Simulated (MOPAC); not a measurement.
**PM6-D3H4 run of C4H5NO (SMILES N#CCC1CO1)**

Aim: the vertical ionisation energy of C4H5NO at PM6-D3H4, from 2 runs. 

The results are computed with MOPAC 23.2.5.

3 further runs of the same task are left out: 3 set aside as unsound or not needed.

### Step 1. The molecule

C4H5NO has 11 atoms, charge 0, and is taken as a singlet. As SMILES, `N#CCC1CO1`. Geometry: optimised at PM6-D3H4. This is one conformer, not always the lowest.

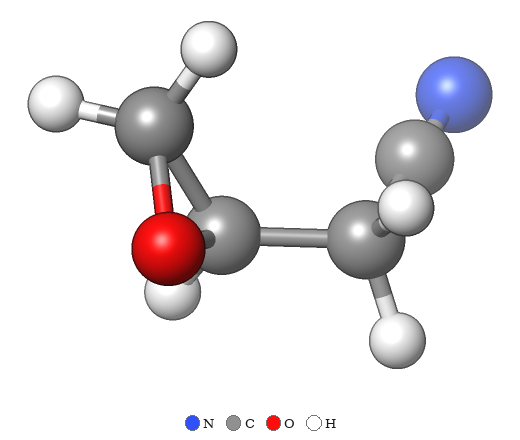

The structure, seen from a chosen angle (nitrogen blue, carbon grey, oxygen red, hydrogen white).

### Step 2. Vibrational wavenumbers at PM6-D3H4

Contents of c4h5no.mop:

```
THERMO(298,398,100) FORCE SINGLET PM6-D3H4 AUX(PRECISION=6) THREADS=1

N#CCC1CO1
N     -1.214286 +1    -1.654769 +1    -2.083401 +1
C     -0.423378 +1    -1.318183 +1    -1.311504 +1
C      0.575120 +1    -0.894996 +1    -0.347091 +1
C     -0.046548 +1    -0.050933 +1     0.751191 +1
C     -0.347888 +1     1.406351 +1     0.520143 +1
O      0.831975 +1     0.986095 +1     1.280468 +1
H      1.064967 +1    -1.799475 +1     0.112374 +1
H      1.379488 +1    -0.301663 +1    -0.870987 +1
H     -0.590398 +1    -0.607410 +1     1.522827 +1
H     -0.109812 +1     1.871633 +1    -0.442050 +1
H     -1.108692 +1     1.906034 +1     1.130008 +1
```

Command:

```sh
$ mopac c4h5no.mop
```

c4h5no.out:

```text
MOPAC v23.2.5
PM6-D3H4 CALCULATION RESULTS
[...]
           Empirical Formula: C4 H5 N O  =    11 atoms
      MOLECULAR POINT GROUP   :   C1
[...]
 DIPOLE           X         Y         Z       TOTAL
 POINT-CHG.     0.219    -0.549     0.172     0.616
 HYBRID         1.124     0.227    -0.056     1.148
 SUM            1.342    -0.322     0.117     1.385
          GRADIENT NORM =   0.03135
[...]
          ZERO POINT ENERGY      49.532 KCAL/MOL
[...]
 FREQUENCY            32.24         C  3 -- C  4         +15.9% (999.0%)      0.0%
[...]
 FREQUENCY           162.40         C  2 -- C  3         +14.7% (263.0%)      0.0%
[...]
 FREQUENCY          2673.76         C  5 -- H 11         +47.7% ( 72.2%)     98.6%
[...]
 FREQUENCY          2716.48         C  4 -- H  9         +92.2% ( 97.3%)    100.0%
[...]
 FREQUENCY          2754.34         C  3 -- H  7         +50.6% ( 69.1%)     97.9%
[...]
 FREQUENCY          2780.61         C  5 -- H 10         +50.1% ( 69.0%)     97.3%
[...]
   TEMP. (K)   PARTITION FUNCTION   H.O.F.    ENTHALPY  HEAT CAPACITY ENTROPY
                                   KCAL/MOL   CAL/MOLE    CAL/K/MOL  CAL/K/MOL
 298.00  VIB.     0.2517D+02                  1936.7220    13.9866    12.9087
         ROT.     0.1336D+06                   888.2803     2.9808    26.4344
         INT.     0.3361D+07                  2825.0023    16.9674    39.3431
         TRA.     0.7322D+27                  1480.4672     4.9680    39.1636
         TOT.                       17.513    4305.4695    21.9354    78.5067
 298.00  VIB.     0.2517D+02                  1936.7220    13.9866    12.9087
         ROT.     0.1336D+06                   888.2803     2.9808    26.4344
[...]
           FORCE CONSTANT IN CARTESIAN COORDINATES (Millidynes/A)
    ATOM   CHEMICAL       X               Y               Z
   NUMBER   SYMBOL  FORCE CONSTANT  FORCE CONSTANT  FORCE CONSTANT
      1       N       20.190456        0.355907        0.357977
      2       C       25.098575        1.851191        1.838844
      3       C        8.389371        6.665277        6.451329
      4       C        4.933957        7.150808        8.926969
      5       C        4.255681        6.334412        8.883822
      6       O        7.473210        1.350510        2.863959
      7       H        1.113673        0.669581        3.650290
      8       H        1.093373        3.149239        1.190688
      9       H        0.603824        3.322734        1.567779
     10       H        0.924991        2.893721        1.642969
[...]
 * JOB ENDED NORMALLY *
[...]
```

Run time: 0.18 s. Hardware: 1 thread of Arm Neoverse V2, shared host.

### Step 3. The doublet cation: a single-point energy at PM6-D3H4

Contents of c4h5no.mop:

```
PM6-D3H4 1SCF CHARGE=1 DISP AUX(PRECISION=9) THREADS=1
C4H5NO energy

N     -1.214286 1    -1.654769 1    -2.083401 1
C     -0.423378 1    -1.318183 1    -1.311504 1
C      0.575120 1    -0.894996 1    -0.347091 1
C     -0.046548 1    -0.050933 1     0.751191 1
C     -0.347888 1     1.406351 1     0.520143 1
O      0.831975 1     0.986095 1     1.280468 1
H      1.064967 1    -1.799475 1     0.112374 1
H      1.379488 1    -0.301663 1    -0.870987 1
H     -0.590398 1    -0.607410 1     1.522827 1
H     -0.109812 1     1.871633 1    -0.442050 1
H     -1.108692 1     1.906034 1     1.130008 1
```

Command:

```sh
$ mopac c4h5no.mop
```

c4h5no.out:

```text
MOPAC v23.2.5
PM6-D3H4 CALCULATION RESULTS
[...]
           Empirical Formula: C4 H5 N O  =    11 atoms
      MOLECULAR POINT GROUP   :   C1
[...]
     SCF FIELD WAS ACHIEVED
[...]
                              SUM =        252.26372 KCAL/MOL = FINAL HEAT OF FORMATION
          TOTAL ENERGY            =      -1016.69121 EV
          ELECTRONIC ENERGY       =      -3594.49061 EV
          CORE-CORE REPULSION     =       2577.79940 EV
          COSMO AREA              =        123.87 SQUARE ANGSTROMS
          COSMO VOLUME            =        110.17 CUBIC ANGSTROMS
          IONIZATION POTENTIAL    =         16.724137 EV
          ALPHA SOMO LUMO (EV)    =        -16.754 -6.450
          BETA  SOMO LUMO (EV)    =        -16.724 -9.572
          NO. OF ALPHA ELECTRONS  =         16
          NO. OF BETA  ELECTRONS  =         15
          MOLECULAR WEIGHT        =         83.0896         POINT GROUP:  C1
[...]
                             CARTESIAN COORDINATES
   1    N       -1.214286000    -1.654769000    -2.083401000
   2    C       -0.423378000    -1.318183000    -1.311504000
   3    C        0.575120000    -0.894996000    -0.347091000
   4    C       -0.046548000    -0.050933000     0.751191000
   5    C       -0.347888000     1.406351000     0.520143000
   6    O        0.831975000     0.986095000     1.280468000
   7    H        1.064967000    -1.799475000     0.112374000
   8    H        1.379488000    -0.301663000    -0.870987000
   9    H       -0.590398000    -0.607410000     1.522827000
  10    H       -0.109812000     1.871633000    -0.442050000
  11    H       -1.108692000     1.906034000     1.130008000
           Empirical Formula: C4 H5 N O  =    11 atoms
[...]
              NET ATOMIC CHARGES AND DIPOLE CONTRIBUTIONS
  ATOM NO.   TYPE          CHARGE      No. of ELECS.   s-Pop       p-Pop
    1          N          -0.039976        5.0400     1.80490     3.23508
    2          C          -0.006684        4.0067     1.11269     2.89399
    3          C          -0.245675        4.2457     1.08168     3.16399
    4          C          -0.013100        4.0131     1.14520     2.86790
    5          C          -0.188675        4.1887     1.15832     3.03035
    6          O           0.302397        5.6976     1.92737     3.77023
    7          H           0.228835        0.7712     0.77117
    8          H           0.208129        0.7919     0.79187
    9          H           0.243095        0.7569     0.75691
   10          H           0.255358        0.7446     0.74464
   11          H           0.256296        0.7437     0.74370
 DIPOLE           X         Y         Z       TOTAL
 POINT-CHG.     1.801     4.192     4.760     6.593
 HYBRID         0.954     0.490     0.895     1.397
 SUM            2.755     4.682     5.654     7.841
[...]
                    (S**2)  =    0.788377
[...]
 * JOB ENDED NORMALLY *
[...]
```

Wall time 0.04 s (1 thread of Arm Neoverse V2, shared host).

### Step 4. What came out

At PM6-D3H4:

| quantity | value |
| --- | --- |
| run 2, PM6-D3H4: heat of formation | 17.5 kcal/mol |
| run 2, PM6-D3H4: lowest harmonic wavenumber | 32 cm⁻¹ |
| run 2, PM6-D3H4: highest harmonic wavenumber | 2781 cm⁻¹ |
| run 2, PM6-D3H4: zero-point energy | 207.2 kJ/mol |
| doublet cation: total energy | -37.36271 Eh |
| doublet cation: HOMO energy (over α and β) | -16.72 eV |
| doublet cation: LUMO energy (over α and β) | -9.57 eV |
| doublet cation: dispersion energy | -3.97 kJ/mol |
| doublet cation: heat of formation | 252.3 kcal/mol |
| doublet cation: ⟨S²⟩ | 0.788 |
| vertical ionisation energy (to the doublet cation) | 10.180 eV |

**Reading.** The vertical ionisation energy comes to 10.18 eV (235 kcal/mol). All 27 modes (run 2, PM6-D3H4) are real, so the shape is a minimum at this level.
